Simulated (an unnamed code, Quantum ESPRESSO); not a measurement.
# From contact to tunnelling: a Si chain with one bond drawn out, part 2 of 5

Aim: how the conductance falls as the barrier grows, for a Si chain with one bond drawn out.

Quantum ESPRESSO 7.5; plane-wave DFT, PBE, GBRV ultrasoft pseudopotentials; cross-check by the unnamed code with PAW datasets.

So far. Step 2 (Self-consistent run, 0.5 Å): The run needed 15 iterations to bring the estimated error under 1e-07 Ry; the largest force on any atom, held or free, is 0.74 eV/Å.

## 3. The open system, 0.5 Å

Level of this step: transmission by pwcond, lead and junction from one cell; plane-wave DFT, PBE, GBRV ultrasoft pseudopotentials (Quantum ESPRESSO).

prefixt takes both regions from one run: the lead from 0 to bdl, the scattering region from bdl to bds (units of alat). ikind = 1 puts the same lead on both sides. The program's T_tot counts both spins in a run without spin; the tables below give T per spin.

File j0.cond.in:

```
&inputcond
  outdir = './out'
  prefixt = 'j0.scf'
  tran_file = 'j0.cond.dat'
  bdl = 0.5866666667
  bds = 3.0000000000
  ikind = 1
  ewind = 4.0
  epsproj = 1e-05
  nz1 = 7
  energy0 = 2.0
  denergy = -0.1
/
1
  0.00000000 0.00000000 1.00000000
41
```

Run with:

```
OMP_NUM_THREADS=1 mpirun -n 4 pwcond.x -in j0.cond.in > j0.cond.out
```

Log:

```text
[banner, memory and clock lines left out]
Program PWCOND v.7.5 starts

          URL

     ./out/j0.scf.save/

     IMPORTANT: XC functional enforced from input :
     Exchange-correlation= PBE
                           (   1   4   3   4   0   0   0)
     Any further DFT definition will be discarded
     Please, verify this is what you really want

     negative rho (up, down):  4.367E-05 0.000E+00
     Reading collected, re-writing distributed wavefunctions

===== INPUT FILE containing all the regions =====

     GEOMETRY:

     lattice parameter (alat)  =      14.1729  a.u.
     the volume                =    8540.8608 (a.u.)^3
     the cross section         =     200.8724 (a.u.)^2
     l of the unit cell        =       3.0000 (alat)
     number of atoms/cell      =           10
     number of atomic types    =            1

     crystal axes: (cart. coord. in units of alat)
               a(1) = (  1.0000  0.0000  0.0000 )
               a(2) = (  0.0000  1.0000  0.0000 )
               a(3) = (  0.0000  0.0000  3.0000 )

   Cartesian axes

     site n.     atom                  positions (alat units)
          1        Si     tau(  1)=(  0.5000  0.5000  3.0000  )
          2        Si     tau(  2)=(  0.5000  0.5000  0.2933  )
          3        Si     tau(  3)=(  0.5000  0.5000  0.5867  )
          4        Si     tau(  4)=(  0.5000  0.5000  0.8800  )
          5        Si     tau(  5)=(  0.5000  0.5000  1.1733  )
          6        Si     tau(  6)=(  0.5000  0.5000  1.5333  )
          7        Si     tau(  7)=(  0.5000  0.5000  1.8267  )
          8        Si     tau(  8)=(  0.5000  0.5000  2.1200  )
          9        Si     tau(  9)=(  0.5000  0.5000  2.4133  )
         10        Si     tau( 10)=(  0.5000  0.5000  2.7067  )

     nr1s                      =           54
     nr2s                      =           54
     nr3s                      =          160
     nr1sx                     =           54
     nr2sx                     =           54
     nr3sx                     =          160
     nr1                       =           60
     nr2                       =           60
     nr3                       =          180
     nr1x                      =           60
     nr2x                      =           60
     nr3x                      =          180

 _______________________________
  Radii of nonlocal spheres:

     type       ibeta     ang. mom.          radius (alat units)
       Si         1         0                    0.1216
       Si         2         0                    0.1216
       Si         3         1                    0.1216
       Si         4         1                    0.1216
       Si         5         2                    0.1216
       Si         6         2                    0.1216
----- General information -----

--- T calc. with identical leads (ikind=1) ---

     nrx                       =           54
     nry                       =           54
     nz1                       =            7

     energy0               =         2.0E+00
     denergy               =        -1.0E-01
     nenergy               =         41
     ecut2d                =         3.4E+01
     ewind                 =         4.0E+00
     epsproj               =         1.0E-05

     number of k_|| points=    1
                       cryst. coord.
        k(    1) = (   0.0000000   0.0000000), wk =   1.0000000
----- Information about left/right lead -----

     nocros                   =           18
     noins                    =           18
     norb                     =           54
     norbf                    =          162
     nrz                      =           31

      iorb      type   ibeta   ang. mom.   m       position (alat)
        1        1       1        0        1   taunew(   1)=(  0.5000  0.5000  0.0000)
        2        1       2        0        1   taunew(   2)=(  0.5000  0.5000  0.0000)
        3        1       3        1        1   taunew(   3)=(  0.5000  0.5000  0.0000)
        4        1       3        1        2   taunew(   4)=(  0.5000  0.5000  0.0000)
        5        1       3        1        3   taunew(   5)=(  0.5000  0.5000  0.0000)
        6        1       4        1        1   taunew(   6)=(  0.5000  0.5000  0.0000)
        7        1       4        1        2   taunew(   7)=(  0.5000  0.5000  0.0000)
        8        1       4        1        3   taunew(   8)=(  0.5000  0.5000  0.0000)
        9        1       5        2        1   taunew(   9)=(  0.5000  0.5000  0.0000)
       10        1       5        2        2   taunew(  10)=(  0.5000  0.5000  0.0000)
       11        1       5        2        3   taunew(  11)=(  0.5000  0.5000  0.0000)
       12        1       5        2        4   taunew(  12)=(  0.5000  0.5000  0.0000)
       13        1       5        2        5   taunew(  13)=(  0.5000  0.5000  0.0000)
       14        1       6        2        1   taunew(  14)=(  0.5000  0.5000  0.0000)
       15        1       6        2        2   taunew(  15)=(  0.5000  0.5000  0.0000)
       16        1       6        2        3   taunew(  16)=(  0.5000  0.5000  0.0000)
       17        1       6        2        4   taunew(  17)=(  0.5000  0.5000  0.0000)
       18        1       6        2        5   taunew(  18)=(  0.5000  0.5000  0.0000)
       19        1       1        0        1   taunew(  19)=(  0.5000  0.5000  0.2933)
       20        1       2        0        1   taunew(  20)=(  0.5000  0.5000  0.2933)
       21        1       3        1        1   taunew(  21)=(  0.5000  0.5000  0.2933)
       22        1       3        1        2   taunew(  22)=(  0.5000  0.5000  0.2933)
       23        1       3        1        3   taunew(  23)=(  0.5000  0.5000  0.2933)
       24        1       4        1        1   taunew(  24)=(  0.5000  0.5000  0.2933)
       25        1       4        1        2   taunew(  25)=(  0.5000  0.5000  0.2933)
       26        1       4        1        3   taunew(  26)=(  0.5000  0.5000  0.2933)
       27        1       5        2        1   taunew(  27)=(  0.5000  0.5000  0.2933)
       28        1       5        2        2   taunew(  28)=(  0.5000  0.5000  0.2933)
       29        1       5        2        3   taunew(  29)=(  0.5000  0.5000  0.2933)
       30        1       5        2        4   taunew(  30)=(  0.5000  0.5000  0.2933)
       31        1       5        2        5   taunew(  31)=(  0.5000  0.5000  0.2933)
       32        1       6        2        1   taunew(  32)=(  0.5000  0.5000  0.2933)
       33        1       6        2        2   taunew(  33)=(  0.5000  0.5000  0.2933)
       34        1       6        2        3   taunew(  34)=(  0.5000  0.5000  0.2933)
[...]
141        1       6        2        2   taunew( 141)=(  0.5000  0.5000  2.1200)
      142        1       6        2        3   taunew( 142)=(  0.5000  0.5000  2.1200)
      143        1       6        2        4   taunew( 143)=(  0.5000  0.5000  2.1200)
      144        1       6        2        5   taunew( 144)=(  0.5000  0.5000  2.1200)
      145        1       1        0        1   taunew( 145)=(  0.5000  0.5000  2.4133)
      146        1       2        0        1   taunew( 146)=(  0.5000  0.5000  2.4133)
      147        1       3        1        1   taunew( 147)=(  0.5000  0.5000  2.4133)
      148        1       3        1        2   taunew( 148)=(  0.5000  0.5000  2.4133)
      149        1       3        1        3   taunew( 149)=(  0.5000  0.5000  2.4133)
      150        1       4        1        1   taunew( 150)=(  0.5000  0.5000  2.4133)
      151        1       4        1        2   taunew( 151)=(  0.5000  0.5000  2.4133)
      152        1       4        1        3   taunew( 152)=(  0.5000  0.5000  2.4133)
      153        1       5        2        1   taunew( 153)=(  0.5000  0.5000  2.4133)
      154        1       5        2        2   taunew( 154)=(  0.5000  0.5000  2.4133)
      155        1       5        2        3   taunew( 155)=(  0.5000  0.5000  2.4133)
      156        1       5        2        4   taunew( 156)=(  0.5000  0.5000  2.4133)
      157        1       5        2        5   taunew( 157)=(  0.5000  0.5000  2.4133)
      158        1       6        2        1   taunew( 158)=(  0.5000  0.5000  2.4133)
      159        1       6        2        2   taunew( 159)=(  0.5000  0.5000  2.4133)
      160        1       6        2        3   taunew( 160)=(  0.5000  0.5000  2.4133)
      161        1       6        2        4   taunew( 161)=(  0.5000  0.5000  2.4133)
      162        1       6        2        5   taunew( 162)=(  0.5000  0.5000  2.4133)
 ngper, shell number =          545          70
 ngper, n2d =          545         121
---  E-Ef =    2.0000000  k =    0.0000000   0.0000000
---  ie =          1  ik =          1
 Nchannels of the left tip =            3
 Right moving states:
   k1(2pi/a)   k2(2pi/a)   E-Ef (eV)
   0.2681788   0.0000091   2.0000000
  -0.3136992   0.0000059   2.0000000
  -0.3136992   0.0000059   2.0000000
 Left moving states:
   k1(2pi/a)   k2(2pi/a)   E-Ef (eV)
  -0.2681788   0.0000091   2.0000000
   0.3136992   0.0000059   2.0000000
   0.3136992   0.0000059   2.0000000

 to transmit
 Band j to band i transmissions and reflections:
    j         i     |T_ij|^2    |R_ij|^2

    1 -->     1     0.75923     0.24077
    1 -->     2     0.00000     0.00000
    1 -->     3     0.00000     0.00000
   Total T_j, R_j =    0.75923  0.24077

    2 -->     1     0.00000     0.00000
    2 -->     2     0.72663     0.27321
    2 -->     3     0.00000     0.00017
   Total T_j, R_j =    0.72663  0.27337

    3 -->     1     0.00000     0.00000
    3 -->     2     0.00000     0.00017
    3 -->     3     0.72663     0.27321
   Total T_j, R_j =    0.72663  0.27337

E-Ef(ev), T(x2 spins) =    2.0000000   4.4249782
---  E-Ef =    1.9000000  k =    0.0000000   0.0000000
---  ie =          2  ik =          1
 Nchannels of the left tip =            3
 Right moving states:
   k1(2pi/a)   k2(2pi/a)   E-Ef (eV)
   0.2614376   0.0000091   1.9000000
  -0.3242213   0.0000059   1.9000000
  -0.3242213   0.0000059   1.9000000
 Left moving states:
   k1(2pi/a)   k2(2pi/a)   E-Ef (eV)
  -0.2614376   0.0000091   1.9000000
   0.3242213   0.0000059   1.9000000
   0.3242213   0.0000059   1.9000000

 to transmit
 Band j to band i transmissions and reflections:
    j         i     |T_ij|^2    |R_ij|^2

    1 -->     1     0.75653     0.24347
    1 -->     2     0.00000     0.00000
    1 -->     3     0.00000     0.00000
   Total T_j, R_j =    0.75653  0.24347

    2 -->     1     0.00000     0.00000
    2 -->     2     0.72270     0.27712
    2 -->     3     0.00000     0.00018
   Total T_j, R_j =    0.72270  0.27730

    3 -->     1     0.00000     0.00000
    3 -->     2     0.00000     0.00018
    3 -->     3     0.72270     0.27712
   Total T_j, R_j =    0.72270  0.27730

E-Ef(ev), T(x2 spins) =    1.9000000   4.4038537
---  E-Ef =    1.8000000  k =    0.0000000   0.0000000
---  ie =          3  ik =          1
 Nchannels of the left tip =            3
 Right moving states:
   k1(2pi/a)   k2(2pi/a)   E-Ef (eV)
   0.2546757   0.0000091   1.8000000
  -0.3348964   0.0000058   1.8000000
  -0.3348964   0.0000058   1.8000000
 Left moving states:
   k1(2pi/a)   k2(2pi/a)   E-Ef (eV)
  -0.2546757   0.0000091   1.8000000
   0.3348964   0.0000058   1.8000000
   0.3348964   0.0000058   1.8000000

 to transmit
 Band j to band i transmissions and reflections:
    j         i     |T_ij|^2    |R_ij|^2

    1 -->     1     0.75367     0.24633
    1 -->     2     0.00000     0.00000
    1 -->     3     0.00000     0.00000
   Total T_j, R_j =    0.75367  0.24633

    2 -->     1     0.00000     0.00000
    2 -->     2     0.71801     0.28179
    2 -->     3     0.00000     0.00020
   Total T_j, R_j =    0.71801  0.28199

    3 -->     1     0.00000     0.00000
    3 -->     2     0.00000     0.00020
    3 -->     3     0.71801     0.28179
   Total T_j, R_j =    0.71801  0.28199

E-Ef(ev), T(x2 spins) =    1.8000000   4.3793899
[... further energies and points left out ...]
---  E-Ef =   -1.8000000  k =    0.0000000   0.0000000
---  ie =         39  ik =          1
 Nchannels of the left tip =            0
 Right moving states:
   k1(2pi/a)   k2(2pi/a)   E-Ef (eV)
 Left moving states:
   k1(2pi/a)   k2(2pi/a)   E-Ef (eV)

 to transmit
          E-Ef(ev), T =   -1.8000000   0.0000000
---  E-Ef =   -1.9000000  k =    0.0000000   0.0000000
---  ie =         40  ik =          1
 Nchannels of the left tip =            0
 Right moving states:
   k1(2pi/a)   k2(2pi/a)   E-Ef (eV)
 Left moving states:
   k1(2pi/a)   k2(2pi/a)   E-Ef (eV)

 to transmit
          E-Ef(ev), T =   -1.9000000   0.0000000
---  E-Ef =   -2.0000000  k =    0.0000000   0.0000000
---  ie =         41  ik =          1
 Nchannels of the left tip =            0
 Right moving states:
   k1(2pi/a)   k2(2pi/a)   E-Ef (eV)
 Left moving states:
   k1(2pi/a)   k2(2pi/a)   E-Ef (eV)

 to transmit
          E-Ef(ev), T =   -2.0000000   0.0000000
   T_tot     2.00000      0.44250E+01
   T_tot     1.90000      0.44039E+01
   T_tot     1.80000      0.43794E+01
   T_tot     1.70000      0.43515E+01
   T_tot     1.60000      0.43206E+01
   T_tot     1.50000      0.42880E+01
   T_tot     1.40000      0.42557E+01
   T_tot     1.30000      0.42262E+01
   T_tot     1.20000      0.42023E+01
   T_tot     1.10000      0.41871E+01
   T_tot     1.00000      0.41835E+01
   T_tot     0.90000      0.41937E+01
   T_tot     0.80000      0.42188E+01
   T_tot     0.70000      0.42579E+01
   T_tot     0.60000      0.43022E+01
   T_tot     0.50000      0.42214E+01
   T_tot     0.40000      0.45586E+01
   T_tot     0.30000      0.45948E+01
   T_tot     0.20000      0.46372E+01
   T_tot     0.10000      0.46462E+01
   T_tot    -0.00000      0.46014E+01
   T_tot    -0.10000      0.44892E+01
   T_tot    -0.20000      0.43060E+01
   T_tot    -0.30000      0.40586E+01
   T_tot    -0.40000      0.37614E+01
   T_tot    -0.50000      0.34286E+01
   T_tot    -0.60000      0.30646E+01
   T_tot    -0.70000      0.26550E+01
   T_tot    -0.80000      0.21551E+01
   T_tot    -0.90000      0.14732E+01
   T_tot    -1.00000      0.95104E+00
   T_tot    -1.10000      0.62201E+00
   T_tot    -1.20000      0.33631E+00
   T_tot    -1.30000      0.74860E-01
   T_tot    -1.40000      0.00000E+00
   T_tot    -1.50000      0.00000E+00
   T_tot    -1.60000      0.00000E+00
   T_tot    -1.70000      0.00000E+00
   T_tot    -1.80000      0.00000E+00
   T_tot    -1.90000      0.00000E+00
   T_tot    -2.00000      0.00000E+00

Note: The following floating-point exceptions are signalling: IEEE_UNDERFLOW_FLAG
Note: The following floating-point exceptions are signalling: IEEE_UNDERFLOW_FLAG
Note: The following floating-point exceptions are signalling: IEEE_UNDERFLOW_FLAG
Note: The following floating-point exceptions are signalling: IEEE_UNDERFLOW_FLAG
```

This step gave:

```
lead channels at the Fermi level, one spin : 3
transmission at the Fermi level, one spin  : 2.301
conductance                                : 2.301 G₀
```

Per spin. The open channels by energy, zero at the Fermi level:

```
energy (eV)  open channels
      -2.00              0
      -1.80              0
      -1.50              0
      -1.30              2
      -1.10              2
      -0.80              3
      -0.60              3
      -0.40              3
      -0.10              3
       0.00              3
       0.10              3
       0.40              3
       0.60              3
       0.80              3
       1.10              3
       1.30              3
       1.50              3
       1.80              3
       2.00              3
```

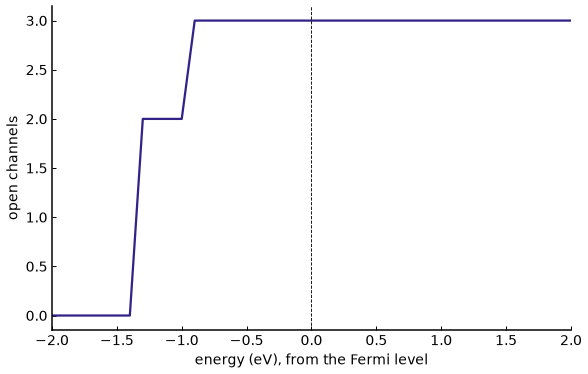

Open channels, plotted against energy.

Per spin. Transmission against energy, zero at the Fermi level:

```
energy (eV)  transmission
      -2.00             0
      -1.80             0
      -1.50             0
      -1.30        0.0374
      -1.10         0.311
      -0.80          1.08
      -0.60          1.53
      -0.40          1.88
      -0.10          2.24
       0.00          2.30
       0.10          2.32
       0.40          2.28
       0.60          2.15
       0.80          2.11
       1.10          2.09
       1.30          2.11
       1.50          2.14
       1.80          2.19
       2.00          2.21
```

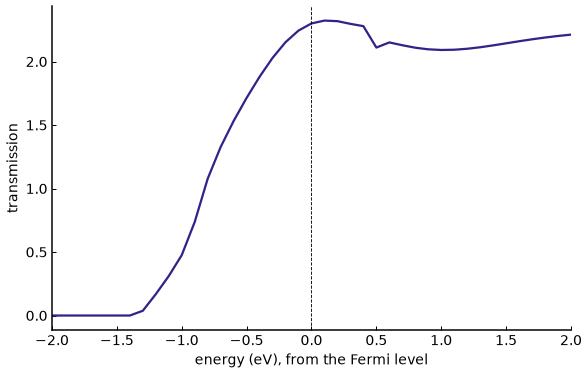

Transmission, plotted against energy.

(Continued in part 3 of 5.)

[Logs are printed without paths, hosts, clocks, repeated set-up lines and the standing remarks that a program may print on its own settings, such as how far it seeks lower states.]

[Hosts, paths, dates, database ids (printed as entryN), source tags and the programs' standing remarks are cut or masked in the printed files.]

[Maps of the electrostatic potential energy from the unnamed code leave out the sawtooth potential of an applied field or a dipole correction, so their vacuum need not be flat; planar profiles and work functions include it.]
